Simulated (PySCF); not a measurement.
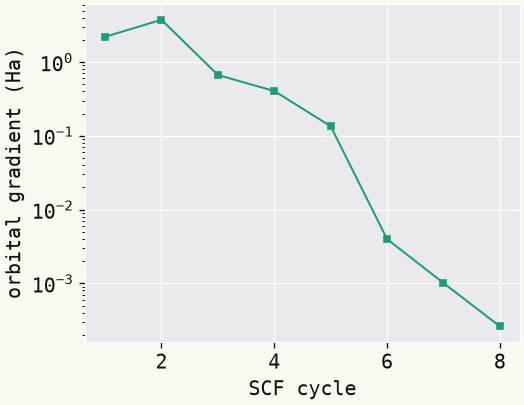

The plot shows the SCF cycles of a calculation: orbital gradient.

Ra(NO3)2 (SMILES [O-][N+]12[O][Ra]134([O]2)[O][N+]3([O-])[O]4), run with PySCF.

```
mol = gto.M(atom='''
Ra    -0.00000     0.00000    -0.00000
O      0.76310     0.76310     2.46738
O     -0.76310    -0.76310     2.46738
N     -0.00000     0.00000     3.13663
O     -0.00000     0.00000     4.33287
O      0.76310    -0.76310    -2.46738
O     -0.76310     0.76310    -2.46738
N      0.00000    -0.00000    -3.13663
O      0.00000    -0.00000    -4.33287''',
    basis={'Ra': 'CRENBL', 'O': 'def2-SVP', 'N': 'def2-SVP'},
    ecp={'Ra': 'CRENBL'},
    charge=0, spin=0)
mf = dft.RKS(mol, xc='PBE0')
mf.grids.atom_grid = (50, 194)  # f atoms: at least (60, 302), unpruned
mf = mf.density_fit()  # Ra AutoAux, O def2-universal-JKFIT, N def2-universal-JKFIT
mf.conv_tol = 1e-08; mf.max_cycle = 8
mf.kernel(dm0)
```

Command:
```bash
OMP_NUM_THREADS=4 python run.py
```

Did the calculation converge?

Answer. It did not converge: it stopped after 8 cycles. The orbital gradient is still falling at the last step (down to 2.6 × 10⁻⁴).

What is the orbital gradient at the start and at the end?

Answer. It starts near 2 and ends near 3 × 10⁻⁴ Ha.

Time and hardware: the PySCF run behind this (9 atoms in its input) lasted 1.9 s of wall time on 4 threads of Arm Neoverse V2. The host was shared, so the time is rough.
